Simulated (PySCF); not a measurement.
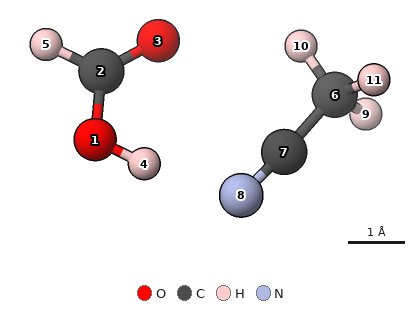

The input geometry (ball-and-stick view, seen at a tilt; atoms are numbered from 1 in the order of the input). Bond lengths as drawn: C–C 1.45 Å, C–H 1.10 to 1.11 Å, C–N 1.16 Å, C–O 1.21 to 1.32 Å and H–O 0.99 Å.

## Run report: C3H5NO2, spin–spin coupling calculation

The run: spin–spin coupling calculation of C3H5NO2, SMILES O=CO.CC#N. Method and program: B3LYP/pcJ-1 indirect spin-spin coupling, non-relativistic, gas phase (PySCF 2.14.0).

The geometry comes from this level: PBE0-D3(BJ)/def2-SVPD. Figures and captions count atoms from 1; the log counts them from 0 in places.

### The input
```
{"job": {"kind": "j", "xc": "B3LYP", "basis": "pcJ-1"}, "charge": 0, "multiplicity": 1, "parts": [{"atoms": "0-4", "charge": 0, "multiplicity": 1}, {"atoms": "5-10", "charge": 0, "multiplicity": 1}]}
O      0.957821    -0.329545    -0.021191
C     -0.281975     0.117039    -0.021281
O     -0.639979     1.228574     0.278268
H      1.582544     0.379200     0.262825
H     -0.980014    -0.681417    -0.341930
C      1.014110     3.911958     1.320897
C      1.882020     2.785730     1.051981
N      2.524690     1.852508     0.821828
H      1.287770     4.766382     0.688164
H     -0.013840     3.595666     1.091992
H      1.083699     4.205099     2.376652
```

The first line tells a small driver script what to run in PySCF; the rest is the geometry in Å.

Launch command:
```bash
OMP_NUM_THREADS=1 python <driver script> task.json out
```

### The program's output
```
coarse grid: 9592 points
cycle   1  E = -322.2985461723  dE =  7.423e-01  |g| = 1.014e+00  |ddm| = 2.675e+00
cycle   2  E = -321.8104589305  dE =  4.881e-01  |g| = 1.906e+00  |ddm| = 1.685e+00
cycle   3  E = -322.4647234678  dE = -6.543e-01  |g| = 3.244e-01  |ddm| = 1.245e+00
cycle   4  E = -322.4824203324  dE = -1.770e-02  |g| = 1.080e-01  |ddm| = 2.213e-01
cycle   5  E = -322.4842995738  dE = -1.879e-03  |g| = 2.787e-02  |ddm| = 6.249e-02
cycle   6  E = -322.4844185618  dE = -1.190e-04  |g| = 1.467e-02  |ddm| = 2.118e-02
cycle   7  E = -322.4844567338  dE = -3.817e-05  |g| = 4.634e-03  |ddm| = 9.854e-03
cycle   8  E = -322.4844611066  dE = -4.373e-06  |g| = 5.493e-04  |ddm| = 2.945e-03
final grid: 93896 points
cycle   9  E = -322.5491991074  dE = -1.365e-04  |g| = 5.838e-03  |ddm| = 1.371e-02
cycle  10  E = -322.5491924207  dE =  6.687e-06  |g| = 8.060e-03  |ddm| = 6.878e-03
cycle  11  E = -322.5492040546  dE = -1.163e-05  |g| = 2.233e-03  |ddm| = 4.970e-03
cycle  12  E = -322.5492048651  dE = -8.105e-07  |g| = 7.448e-04  |ddm| = 1.570e-03
cycle  13  E = -322.5492049572  dE = -9.214e-08  |g| = 2.482e-04  |ddm| = 4.399e-04
cycle  14  E = -322.5492049679  dE = -1.068e-08  |g| = 5.760e-05  |ddm| = 1.411e-04
cycle  15  E = -322.5492049685  dE = -5.726e-10  |g| = 2.578e-05  |ddm| = 4.466e-05
converged SCF energy = -322.5492049685

Indirect spin-spin couplings (Hz)
  i      j    bonds     total        FC       PSO       DSO        SD
  0 O    1 C    1     34.226    25.915     8.101    -0.117     0.327
  0 O    2 O    2     -7.939    -0.406    -8.779    -0.043     1.289
  0 O    3 H    1    -78.979   -71.480    -7.207    -0.411     0.119
  0 O    4 H    2    -40.054   -40.949     0.674     0.189     0.031
  0 O    6 C   99     -0.736    -0.761     0.133     0.010    -0.118
  0 O    7 N   99      3.423     3.425     0.031     0.012    -0.045
  0 O    9 H   99     -0.217    -0.402     0.087     0.053     0.044
  1 C    2 O    1     28.333    16.826    13.804    -0.082    -2.215
  1 C    3 H    2     -6.674    -4.935    -1.042    -0.536    -0.162
  1 C    4 H    1    223.721   222.884    -0.762     1.190     0.409
  1 C    7 N   99      0.427     0.385     0.031     0.003     0.008
  2 O    3 H    3      1.013    -1.729     2.219     0.030     0.493
  2 O    4 H    2    -10.748   -12.067     1.194     0.410    -0.286
  2 O    5 C   99     -2.249    -2.297     0.089    -0.023    -0.019
  2 O    6 C   99     -0.345    -0.311     0.015    -0.036    -0.014
  2 O    9 H   99      0.304     0.227     0.473    -0.302    -0.094
  3 H    4 H    3     15.584    15.904     4.226    -4.546         -
  3 H    6 C   99     -0.289    -0.217    -0.649     0.285     0.292
  3 H    7 N   99      3.689     3.640     0.341    -0.526     0.234
  3 H    8 H   99     -0.199    -0.135     0.279    -0.343         -
  3 H    9 H   99     -0.636    -0.524    -0.616     0.504         -
  3 H   10 H   99     -0.183    -0.119     0.256    -0.319         -
  4 H    5 C   99      0.587     0.610     0.222    -0.246     0.001
  4 H    7 N   99     -1.495    -1.529    -0.100     0.122     0.011
  5 C    6 C    1     67.479    68.988    -2.023     0.197     0.316
  5 C    7 N    2      2.996     2.635     0.399     0.072    -0.111
  5 C    8 H    1    142.168   140.365     1.092     0.557     0.154
  5 C    9 H    1    146.763   145.131     0.856     0.598     0.178
  5 C   10 H    1    142.202   140.399     1.091     0.557     0.154
  6 C    7 N    1    -23.058   -16.096    -0.335    -0.010    -6.617
  6 C    8 H    2     -9.604    -9.664     0.035    -0.134     0.158
  6 C    9 H    2    -11.144   -11.281     0.003    -0.039     0.173
  6 C   10 H    2     -9.612    -9.670     0.033    -0.133     0.157
  7 N    8 H    3     -1.773    -1.624    -0.400     0.211     0.041
  7 N    9 H    3     -2.009    -1.912    -0.305     0.191     0.018
  7 N   10 H    3     -1.781    -1.634    -0.398     0.210     0.040

== part 1 alone, relaxed ==
coarse grid: 4504 points
cycle   1  E = -189.5737042473  dE =  5.223e-01  |g| = 9.435e-01  |ddm| = 1.786e+00
cycle   2  E = -189.1443464819  dE =  4.294e-01  |g| = 1.792e+00  |ddm| = 1.503e+00
cycle   3  E = -189.7103496204  dE = -5.660e-01  |g| = 3.327e-01  |ddm| = 1.145e+00
cycle   4  E = -189.7288287222  dE = -1.848e-02  |g| = 9.239e-02  |ddm| = 2.097e-01
cycle   5  E = -189.7301628418  dE = -1.334e-03  |g| = 1.701e-02  |ddm| = 4.638e-02
cycle   6  E = -189.7302211909  dE = -5.835e-05  |g| = 4.376e-03  |ddm| = 1.249e-02
cycle   7  E = -189.7302248838  dE = -3.693e-06  |g| = 6.771e-04  |ddm| = 2.944e-03
final grid: 44368 points
cycle   8  E = -189.7716517590  dE = -9.282e-05  |g| = 4.822e-03  |ddm| = 7.187e-03
cycle   9  E = -189.7716413546  dE =  1.040e-05  |g| = 8.811e-03  |ddm| = 6.088e-03
cycle  10  E = -189.7716547518  dE = -1.340e-05  |g| = 1.243e-03  |ddm| = 4.811e-03
cycle  11  E = -189.7716549623  dE = -2.105e-07  |g| = 6.198e-04  |ddm| = 9.072e-04
cycle  12  E = -189.7716550287  dE = -6.643e-08  |g| = 1.056e-04  |ddm| = 2.961e-04
cycle  13  E = -189.7716550306  dE = -1.917e-09  |g| = 9.041e-06  |ddm| = 6.655e-05
cycle  14  E = -189.7716550307  dE = -1.512e-11  |g| = 1.461e-06  |ddm| = 6.744e-06
converged SCF energy = -189.7716550307

Indirect spin-spin couplings (Hz)
  i      j    bonds     total        FC       PSO       DSO        SD
  0 O    1 C    1     36.179    28.817     7.187    -0.106     0.281
  0 O    2 O    2     -7.385    -0.366    -8.231    -0.048     1.261
  0 O    3 H    1    -73.763   -63.356   -10.103    -0.297    -0.008
  0 O    4 H    2    -45.836   -46.626     0.537     0.204     0.049
  1 C    2 O    1     28.045    16.985    13.909    -0.064    -2.784
  1 C    3 H    2     -7.299    -5.543    -0.991    -0.624    -0.142
  1 C    4 H    1    230.065   229.202    -0.712     1.137     0.439
  2 O    3 H    3      1.959    -1.376     2.655     0.081     0.599
  2 O    4 H    2     -9.368   -10.580     1.078     0.460    -0.326
  3 H    4 H    3     15.978    16.417     4.536    -4.961    -0.014

== part 2 alone, relaxed ==
coarse grid: 5096 points
cycle   1  E = -132.6940362709  dE =  2.039e-01  |g| = 4.311e-01  |ddm| = 2.003e+00
cycle   2  E = -132.5178759486  dE =  1.762e-01  |g| = 9.955e-01  |ddm| = 1.105e+00
cycle   3  E = -132.7378519573  dE = -2.200e-01  |g| = 9.767e-02  |ddm| = 7.447e-01
cycle   4  E = -132.7399532845  dE = -2.101e-03  |g| = 3.191e-02  |ddm| = 8.201e-02
cycle   5  E = -132.7401855765  dE = -2.323e-04  |g| = 5.389e-03  |ddm| = 2.327e-02
cycle   6  E = -132.7401922244  dE = -6.648e-06  |g| = 9.852e-04  |ddm| = 4.622e-03
final grid: 49528 points
cycle   7  E = -132.7639433142  dE = -4.109e-05  |g| = 4.069e-03  |ddm| = 8.858e-03
cycle   8  E = -132.7639424892  dE =  8.251e-07  |g| = 4.372e-03  |ddm| = 5.011e-03
cycle   9  E = -132.7639469398  dE = -4.451e-06  |g| = 4.271e-04  |ddm| = 2.608e-03
cycle  10  E = -132.7639468867  dE =  5.314e-08  |g| = 6.718e-04  |ddm| = 6.810e-04
cycle  11  E = -132.7639469796  dE = -9.298e-08  |g| = 4.834e-05  |ddm| = 3.943e-04
cycle  12  E = -132.7639469802  dE = -5.653e-10  |g| = 7.911e-06  |ddm| = 4.275e-05
converged SCF energy = -132.7639469802

Indirect spin-spin couplings (Hz)
  i      j    bonds     total        FC       PSO       DSO        SD
  0 C    1 C    1     68.859    69.924    -1.654     0.177     0.412
  0 C    2 N    2      3.407     3.030     0.400     0.080    -0.103
  0 C    3 H    1    141.823   140.040     1.115     0.508     0.160
  0 C    4 H    1    141.828   140.045     1.115     0.508     0.160
  0 C    5 H    1    141.826   140.043     1.115     0.508     0.160
  1 C    2 N    1    -19.586   -12.507    -0.331     0.006    -6.754
  1 C    3 H    2     -9.760    -9.865     0.138    -0.182     0.148
  1 C    4 H    2     -9.759    -9.864     0.138    -0.182     0.148
  1 C    5 H    2     -9.760    -9.865     0.138    -0.182     0.148
  2 N    3 H    3     -1.678    -1.541    -0.402     0.229     0.036
  2 N    4 H    3     -1.678    -1.541    -0.402     0.229     0.036
  2 N    5 H    3     -1.678    -1.541    -0.402     0.229     0.036
```

### Key numbers

```tsv
quantity	value
outcome	converged
total energy	−322.549205 hartree
HOMO	−7.82 eV
LUMO	0.01 eV
dipole moment	2.87 D
hardware	1 CPU thread, shared host
wall time	38 s
peak memory	0.88 GiB
```

Hardware: one thread of Arm Neoverse V1. The machine was shared with other jobs.
